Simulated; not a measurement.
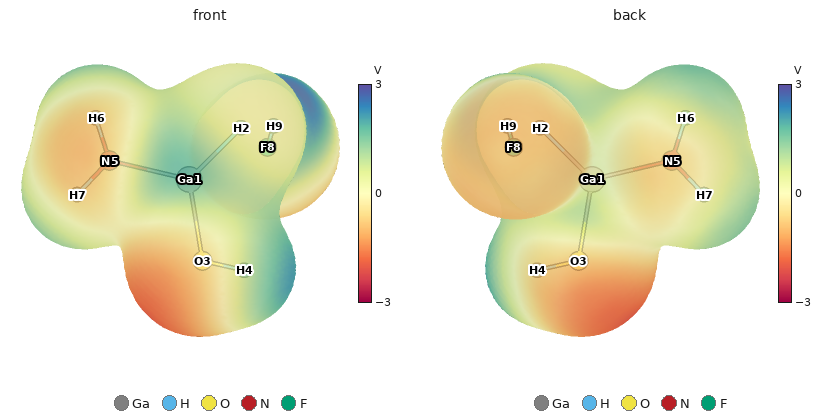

The picture shows: GaH₄NO···HF. The electrostatic potential painted on the density surface at 0.002 e/bohr³, seen from the front and from behind; the colour scale runs from red (negative) to blue (positive).

Computed with RKS PBE0-D4/def2-SVP.

```yaml
atoms:
  - { symbol: Ga, position_ang: [-0.1440, -0.2439, -0.1410] }
  - { symbol: H, position_ang: [-0.0524, -0.3971, 1.4199] }
  - { symbol: O, position_ang: [1.3050, -0.2800, -1.1817] }
  - { symbol: H, position_ang: [2.1368, -0.3742, -0.7073] }
  - { symbol: N, position_ang: [-1.7073, -0.2283, -1.0297] }
  - { symbol: H, position_ang: [-2.6051, -0.0879, -0.5868] }
  - { symbol: H, position_ang: [-1.7487, -0.0875, -2.0314] }
  - { symbol: F, position_ang: [-0.0473, 2.2205, 1.3764] }
  - { symbol: H, position_ang: [-0.0532, 1.4160, 1.8341] }
```

Question: Where is the surface potential most negative and most positive?

Answer: The most negative region (about −1.9 V) lies over O3, the most positive (about +2.6 V) over H9. O3 is a likely acceptor of a hydrogen bond.

Time and hardware: the PBE0-D4/def2-SVP relaxation behind this (9 atoms in its input) took 84 s (wall time) on 2 threads of Intel Xeon at 2.5 GHz (Skylake/Cascade Lake), with a peak memory of 0.23 GiB. The host was shared with other jobs. The program was a development build.
